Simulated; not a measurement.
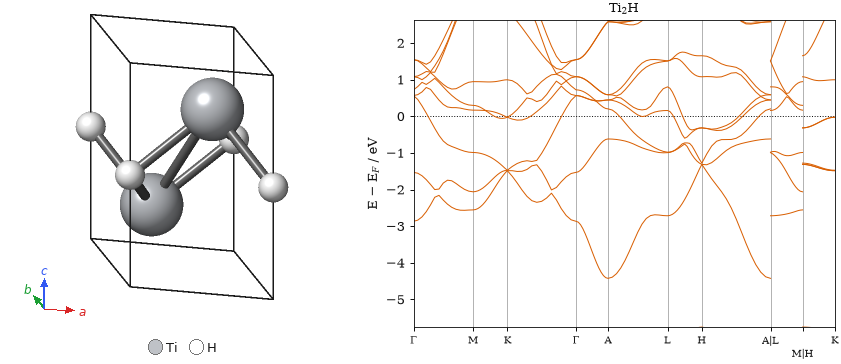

What does this figure show?

Band structure of Ti2H, space group P-3m1, 3 atoms in the cell, beside the structure. DFT LDA, scalar-relativistic, plane waves, PAW, no spin polarisation, 18×18×10 k mesh. Energies are counted from the Fermi level.

A metal: 3 bands cross the Fermi level along this path. At Γ the nearest levels lie 1.53 eV below and 0.56 eV above the Fermi level.

The structure is an invented one, so it need not be a known or stable phase. The cell is at −9 GPa in this functional.

Timing: the LDA single point behind this (3 atoms in its input) took 80 s of wall time on one thread of AMD EPYC (Zen 3), with a peak memory of 0.54 GiB. The host was shared with other jobs. The program was a development build.
